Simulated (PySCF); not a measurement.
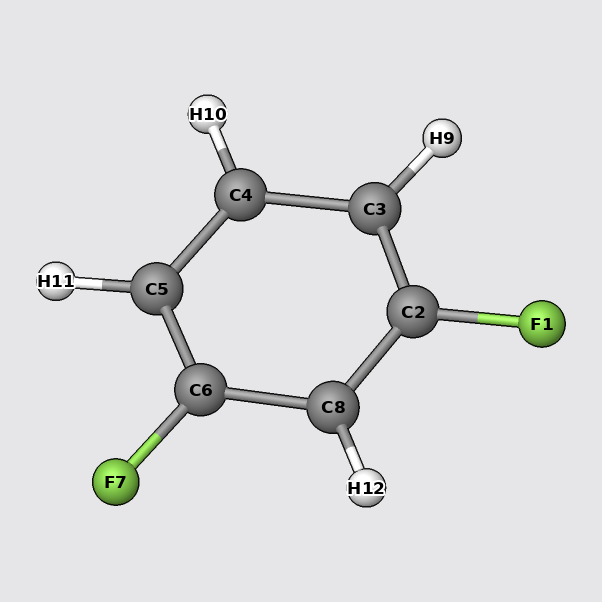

State: charge −1, doublet. Computed geometry: GFN2-xTB optimisation. No frequency run is at hand to confirm it as a minimum. Level of theory: UKS B3LYP, pcH-1 on C F H, non-relativistic (PySCF 2.14.0). Fermi-contact and spin-dipolar terms alone, no spin-orbit part.

Which nucleus has the largest dipolar (anisotropic) hyperfine coupling?

Answer. 13C at C4: principal values −42.2, −40.7, 82.9 MHz.

List the isotropic and dipolar parts for the nuclei with the largest dipolar parts, one of each equivalent set. Atoms whose distances differ by more than 0.02 Å in this geometry are listed apart.

```tsv
atom	isotope	a_iso (MHz)	dipolar part (MHz)
C4	13C	39.2	−42.2, −40.7, 82.9
C8	13C	26.9	−31.6, −30.2, 61.8
F7	19F	15.2	−32.3, −25.3, 57.6
C6	13C	3.9	−15.8, −14.7, 30.5
C3	13C	−4.3	−12.3, −10.9, 23.2
H10	1H	−34.7	−21.7, 1.9, 19.8
H12	1H	−26.7	−16.7, 1.5, 15.2
H9	1H	−9.8	−6.4, −1.5, 7.9
```

The PySCF run behind this (12 atoms in its input) took 45 s (wall time) on one thread of Arm Neoverse V2, with a peak memory of 0.93 GiB. The host was shared, so the time is rough.
